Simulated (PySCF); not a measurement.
**Run report: SiHCl, single-point calculation**

The run: single-point calculation of SiHCl. Method and program: wB97M-V/def2-TZVPP, RKS (PySCF 2.14.0).

The geometry was optimised with PBE0-D4/def2-TZVP.

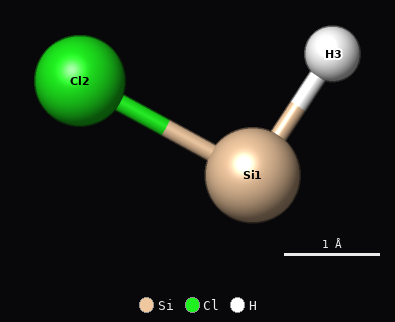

The structure (ball-and-stick view, seen on its broad side; atoms are numbered from 1 in the order of the input).

### The input (job.py)
```python
from pyscf import gto, dft

mol = gto.M(
    atom=[
    ('Si', (-0.557602, 0.544397, -0.225188)),
    ('Cl', (1.278043, 0.339201, 0.725399)),
    ('H', (-0.745336, -0.955009, -0.460367)),
],
    spin=0,
    basis='def2-tzvpp',
    max_memory=1860,
    verbose=3,
)

mf = dft.RKS(mol)
mf.xc = 'wb97m-v'
mf.conv_tol = 1e-10
mf.grids.level = 5
mf.nlcgrids.level = 1
mf.kernel()
if not mf.converged:
    mf = mf.newton().run(mf.mo_coeff, mf.mo_occ)

etot = mf.e_tot
print('Final energy', etot)
```

Hardware: 1 thread of Arm Neoverse V2, 24 GiB of memory available, shared host.

Launched with:
```bash
OMP_NUM_THREADS=1 python job.py
```

### Output
```
converged SCF energy = -750.262172300474
Final energy -750.2621723004742
```

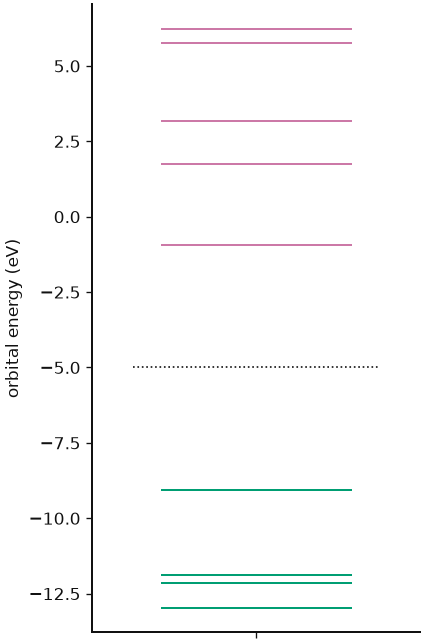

Orbital energies near the frontier; the dotted line parts filled from empty levels, and levels within 0.02 eV of each other stand side by side. Highest filled −9.06 eV, lowest empty −0.94 eV, 8.12 eV apart.

### Key numbers

| quantity | value |
| --- | --- |
| outcome | converged |
| total energy | −750.262172 hartree |
| basis functions | 98 |
| HOMO | −9.06 eV |
| LUMO | −0.94 eV |
| dipole moment | 1.09 D |
| wall time | 28 s |
| peak memory | 0.51 GiB |
